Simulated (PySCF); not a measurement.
**NMR shielding calculation of C3H10Ge**

- system: C3H10Ge
- method: GIAO WP04/aug-pcSseg-1 NMR shielding, non-relativistic, gas phase (PySCF 2.14.0)

Some settings of this run were made unusual or wrong on purpose. The geometry comes from this level: GFN2-xTB. Figures and captions count atoms from 1; the log counts them from 0 in places.

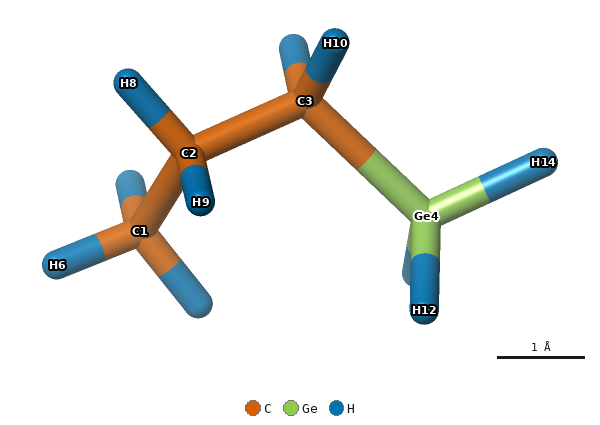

Figure 1. The structure as given in the input (stick view, seen at a tilt; atoms are numbered from 1 in the order of the input). Sticks mark near contacts.

The input:
```
{"job": {"kind": "nmr", "xc": "WP04", "basis": "aug-pcSseg-1", "pop": false, "scf": {"guess": "1e", "max_cycle": 99}}, "charge": 0, "multiplicity": 1}
C     -1.604028     0.166922    -0.141200
C     -0.834496    -0.348415     1.065346
C      0.550886     0.279508     1.168225
Ge     1.718987    -0.091033    -0.382542
H     -1.698583     1.250318    -0.098180
H     -2.600940    -0.266573    -0.178032
H     -1.080040    -0.096528    -1.060447
H     -1.399146    -0.133462     1.977499
H     -0.732240    -1.434276     0.990346
H      1.049184    -0.092366     2.066696
H      0.456009     1.360851     1.288191
H      1.597704    -1.513740    -0.829873
H      1.419608     0.771504    -1.568123
H      3.156417     0.146816    -0.040047
```

The first line tells a small driver script what to run in PySCF; the rest is the geometry in Å.

Launch command:
```bash
OMP_NUM_THREADS=1 python <driver script> task.json out
```

The program's output:
```
final grid: 100384 points
cycle   1  E = -1787.1736221905  dE =  2.569e+01  |g| = 3.366e+01  |ddm| = 2.582e+02
cycle   2  E = -1923.3092486934  dE = -1.361e+02  |g| = 3.525e+01  |ddm| = 2.696e+02
cycle   3  E = -2153.5373155707  dE = -2.302e+02  |g| = 1.418e+01  |ddm| = 1.372e+02
cycle   4  E = -2047.3926911196  dE =  1.061e+02  |g| = 1.696e+01  |ddm| = 1.246e+02
cycle   5  E = -2177.5793051707  dE = -1.302e+02  |g| = 9.625e+00  |ddm| = 1.063e+02
cycle   6  E = -2194.8843871269  dE = -1.731e+01  |g| = 5.998e+00  |ddm| = 4.403e+01
cycle   7  E = -2175.2637655102  dE =  1.962e+01  |g| = 8.053e+00  |ddm| = 3.172e+01
cycle   8  E = -2208.9177495676  dE = -3.365e+01  |g| = 3.260e+00  |ddm| = 2.204e+01
cycle   9  E = -2201.3735353962  dE =  7.544e+00  |g| = 3.999e+00  |ddm| = 2.606e+01
cycle  10  E = -2211.5655036407  dE = -1.019e+01  |g| = 6.617e-01  |ddm| = 2.577e+01
cycle  11  E = -2211.6476875976  dE = -8.218e-02  |g| = 3.896e-01  |ddm| = 1.848e+00
cycle  12  E = -2211.6844448028  dE = -3.676e-02  |g| = 7.836e-02  |ddm| = 6.532e-01
cycle  13  E = -2211.6861030171  dE = -1.658e-03  |g| = 2.764e-02  |ddm| = 1.600e-01
cycle  14  E = -2211.6862690837  dE = -1.661e-04  |g| = 1.001e-02  |ddm| = 5.520e-02
cycle  15  E = -2211.6862923479  dE = -2.326e-05  |g| = 1.644e-03  |ddm| = 1.521e-02
cycle  16  E = -2211.6862929363  dE = -5.884e-07  |g| = 5.214e-04  |ddm| = 2.809e-03
cycle  17  E = -2211.6862930066  dE = -7.028e-08  |g| = 1.091e-04  |ddm| = 1.159e-03
cycle  18  E = -2211.6862930100  dE = -3.433e-09  |g| = 2.392e-05  |ddm| = 3.273e-04
cycle  19  E = -2211.6862930102  dE = -1.555e-10  |g| = 6.992e-06  |ddm| = 6.469e-05
converged SCF energy = -2211.6862930102

GIAO shielding tensors (ppm)
atom      isotropic    diamagn.    paramagn.     s11        s22        s33       span
  0 C      155.722     262.372    -106.650    145.738    150.403    171.026     25.288
  1 C      147.581     252.775    -105.194    142.057    144.377    156.309     14.252
  2 C      157.347     274.761    -117.414    145.956    151.550    174.535     28.579
  3 Ge    1501.142    2762.754   -1261.612   1419.290   1469.742   1614.394    195.103
  4 H       31.144      33.306      -2.162     27.723     29.197     36.512      8.789
  5 H       30.789      30.597       0.192     26.752     27.944     37.671     10.919
  6 H       30.919      33.737      -2.818     26.071     32.199     34.489      8.418
  7 H       30.108      32.037      -1.928     25.053     28.626     36.646     11.594
  8 H       30.480      31.621      -1.140     26.583     29.200     35.659      9.077
  9 H       30.724      32.939      -2.214     25.303     29.480     37.390     12.087
 10 H       31.027      34.538      -3.511     26.789     29.506     36.787      9.998
 11 H       29.069      31.161      -2.092     22.838     24.470     39.898     17.059
 12 H       28.766      31.085      -2.319     22.257     24.511     39.531     17.274
 13 H       29.003      30.476      -1.473     22.717     23.595     40.696     17.979
```

Outcome:

| quantity | value |
| --- | --- |
| outcome | converged |
| total energy | −2211.686293 hartree |
| HOMO | −9.43 eV |
| LUMO | −1.06 eV |
| dipole moment | 0.85 D |
| isotropic shielding, C | 147.6 to 157.3 ppm |
| isotropic shielding, Ge | 1501.1 ppm |
| isotropic shielding, H | 28.8 to 31.1 ppm |
| hardware | 1 CPU thread, shared host |
| wall time | 28 s |
| peak memory | 0.85 GiB |

Diagnosis:

Some settings of this run were drawn to be unusual or wrong. It converged; results that depend on the unusual settings are not reference values. Spin–orbit coupling is left out, which matters for the heavy atoms.

Hardware: one thread of AMD EPYC 7B13. The machine was shared with other jobs.
